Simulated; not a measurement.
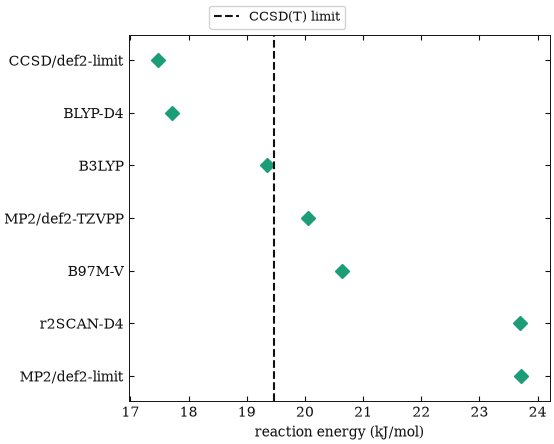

Electronic reaction energy of PH₃S (PS) + SiH₄O₂ (O[SiH2]O) → SiPH₅O₂ (O[SiH2]OP) + H₂S (S) (SMILES in brackets) at several levels (functionals in def2-TZVPP unless a basis is named), isolated molecules at PBE0-D4 triple-zeta geometries, minima by their frequencies, no zero-point or thermal terms. The line is frozen-core CCSD(T) at the basis limit (MP2 extrapolated from triple and quadruple zeta, plus CCSD(T) less MP2 in a smaller set). No dispersion term is added to B3LYP. The distance of MP2/def2-TZVPP to the limit includes basis error.

### What do zero-point energy and temperature add?

Zero-point change −8.9 kJ/mol; at 298.15 K and 1 bar the CCSD(T) limit plus thermal terms gives an enthalpy of reaction of 13.3 and a free energy of 11.6 kJ/mol (harmonic PBE0-D4 modes, ideal gas).

### Give the values.

```tsv
level	kJ/mol	less CCSD(T) limit
CCSD/def2-limit	17.5	−2.0
BLYP-D4	17.7	−1.8
B3LYP	19.3	−0.1
MP2/def2-TZVPP	20.1	0.6
B97M-V	20.6	1.2
r2SCAN-D4	23.7	4.2
MP2/def2-limit	23.7	4.2
CCSD(T) limit	19.5	0.0
```

Known limits of this run: one conformer of each flexible molecule.
